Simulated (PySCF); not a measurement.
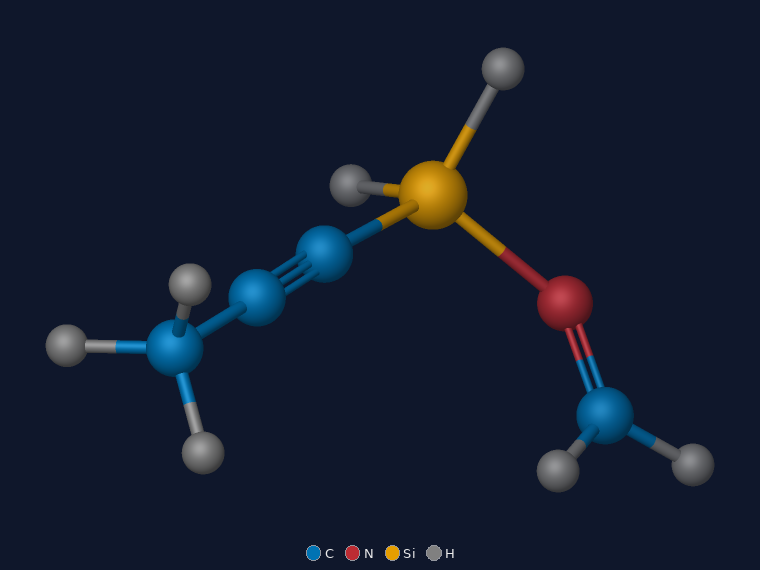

A ball-and-stick model of a molecule. Multiple sticks mark multiple bonds (one Kekulé form).

The geometry was computed by an optimisation with GFN2-xTB. No frequency run is at hand to confirm it as a minimum.

Identify the structure.

It has 13 atoms: 4 carbon, 7 hydrogen, 1 nitrogen and 1 silicon (C₄H₇NSi). SMILES: `C=N[SiH2]C#CC`. It has no ring. Among its groups: alkyne, imine, Si–H bond, Si–N bond. Coordination: 1 C trigonal planar; 1 N bent; 1 Si tetrahedral; 2 C linear; 1 C tetrahedral.

The parts below concern this one geometry. Atoms keep their numbers from picture to picture.

**Core levels**

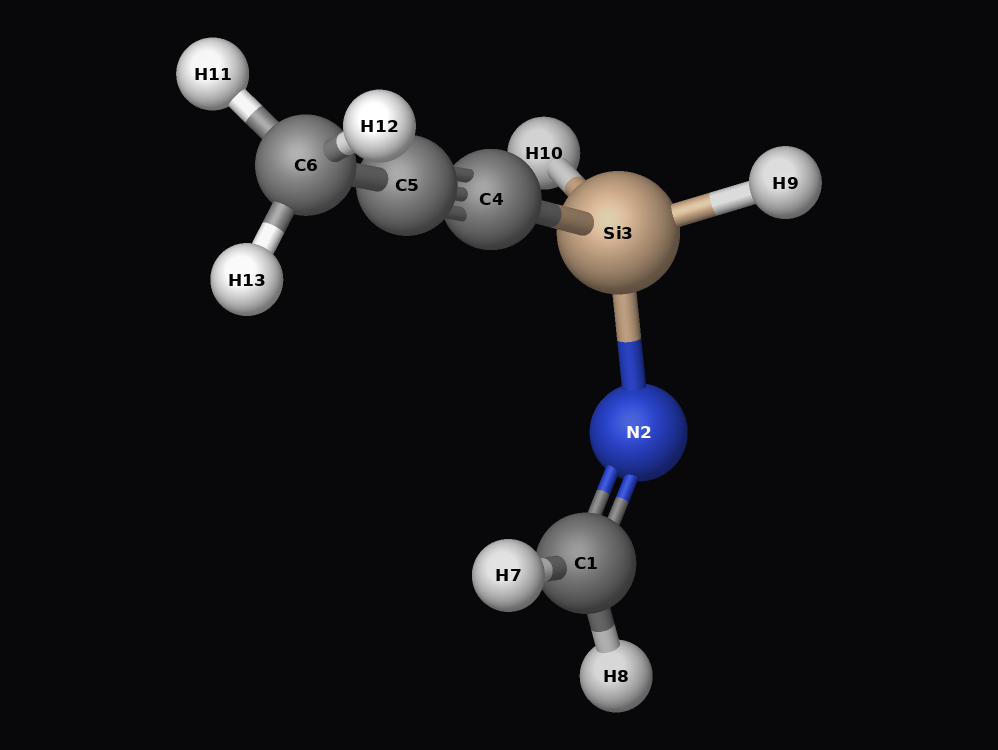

No frequency run is at hand to confirm it as a minimum. Method: delta-SCF UKS SCAN, pcX-2 on the ionised atom, pcseg-1 elsewhere, spin-free X2C (PySCF 2.14.0).

Give the core-electron binding energies (to vacuum; p and d levels without spin–orbit splitting) of C1 1s, N2 1s, Si3 1s, Si3 2p, C4 1s, C5 1s, C6 1s.

| atom | level | binding energy (eV) |
| --- | --- | --- |
| C1 | 1s | 291.9 |
| N2 | 1s | 404.2 |
| Si3 | 1s | 1846.8 |
| Si3 | 2p | 107.1 |
| C4 | 1s | 289.4 |
| C5 | 1s | 290.3 |
| C6 | 1s | 291.7 |

**Electronic properties**

No frequency run is at hand to confirm it as a minimum. Level of theory: ωB97X-D/def2-SVPD, gas phase (PySCF 2.14.0). Excitations: vertical, linear response.

Question: Give the lowest vertical singlet excitation at this level.

Answer: 4.15 eV.

Question: Give the dipole moment at this level.

Answer: 2.80 D.

Question: Estimate the HOMO energy (Kohn–Sham orbital).

Answer: −8.83 eV.

Question: Estimate the brightest of the 8 lowest singlets.

Answer: 6.18 eV.

**Polarisability**

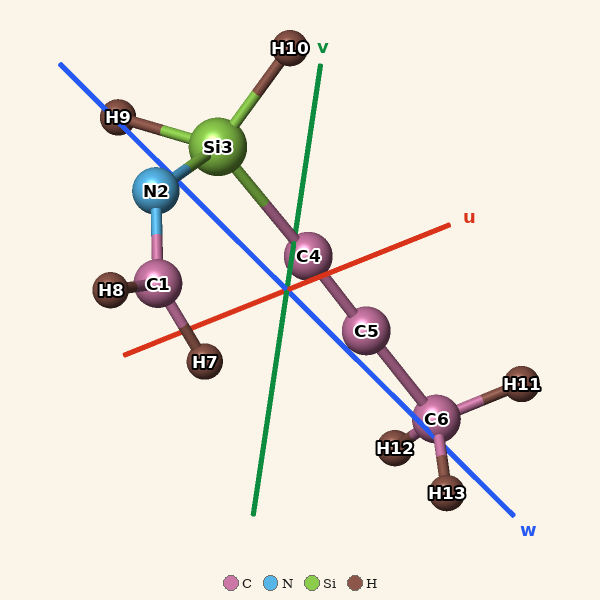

The lines u, v and w are the principal axes of the static dipole polarisability. No frequency run is at hand to confirm it as a minimum. Computed with ωB97X-D/def2-SVPD (PySCF 2.14.0).

Question: Along which axis is the molecule most polarisable, and along which least?

Answer: Most along w (nearly parallel to the Si3–C4 bond), least along u.

Question: Give the three principal values.

Answer: u 58.3, v 80.1, w 105.2 bohr³; mean 81.2, anisotropy 40.7 bohr³.

The geometry is semi-empirical. Around Si such bond lengths and angles can be off by a tenth of an ångström or more and by several degrees, and values that hang on the shape move with them.

Of two timed runs behind this (inputs of 13 atoms), the shorter took 21 s of wall time and the longer 58 s, on one thread (processor not recorded). For example: TDDFT wB97X-D/def2-SVPD, 21 s.
